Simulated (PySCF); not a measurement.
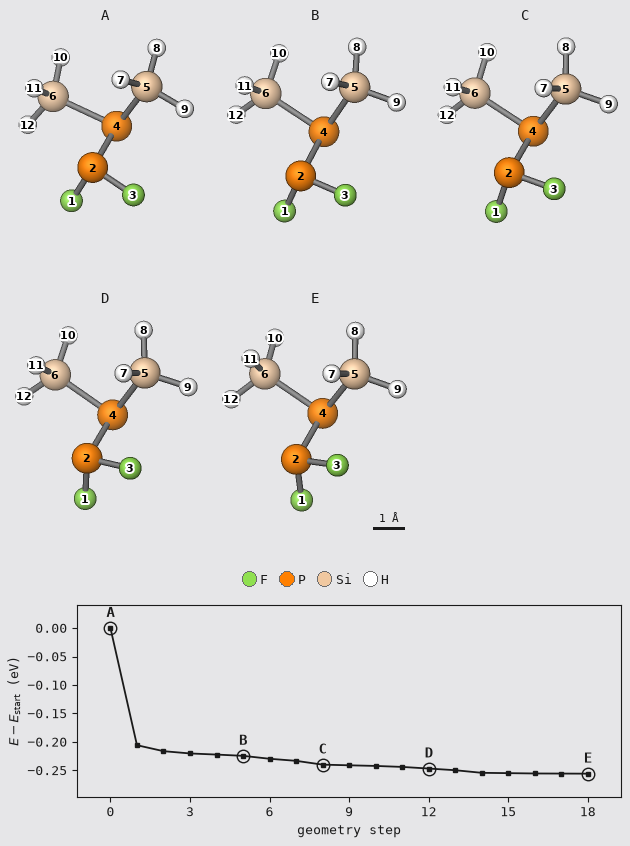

Frames of a relaxation of Si2P2H6F2, marked on the history of the run. The picture is a ball-and-stick view, seen at a tilt.

The start comes from GFN2-xTB. Its atoms were then displaced at random by about 0.01 Å.

The calculation used PBE0-D3(BJ)/def2-SVP geometry optimisation, gas phase in PySCF. 

> Describe the path.

F1 moves most after the best rigid fit: 0.85 Å. Largest moves by element: F 0.85 Å, H 0.46 Å, P 0.38 Å, Si 0.19 Å. Among the contacts that change: P2–P4 2.163 → 2.239 Å, Si5–H7 1.453 → 1.494 Å, Si6–H11 1.458 → 1.496 Å, P4–Si5 2.232 → 2.269 Å. Bond angles that change, for instance: Si5–P4–Si6 102.4° → 95.5°, P2–P4–Si6 90.0° → 95.5°, P4–Si5–H9 105.0° → 109.4°. Among other motions, groups turn about P2–P4 by about 40°. After 18 geometry steps the energy has fallen by 0.256 eV. From step 0 to 5: F and H atoms move most (0.35 Å), energy −0.225 eV. From step 5 to 8: H7 moves most (0.25 Å), energy −0.015 eV. From step 8 to 12: F1 moves most (0.32 Å), energy −0.007 eV. From step 12 to 18: H atoms move most (0.28 Å), energy −0.009 eV.

Run time: the PBE0-D3(BJ)/def2-SVP geometry optimisation behind this (12 atoms in its input) needed 2.1 min on one thread of Arm Neoverse V2, with a peak memory of 0.56 GiB. The host was shared with other jobs, which can slow a run.
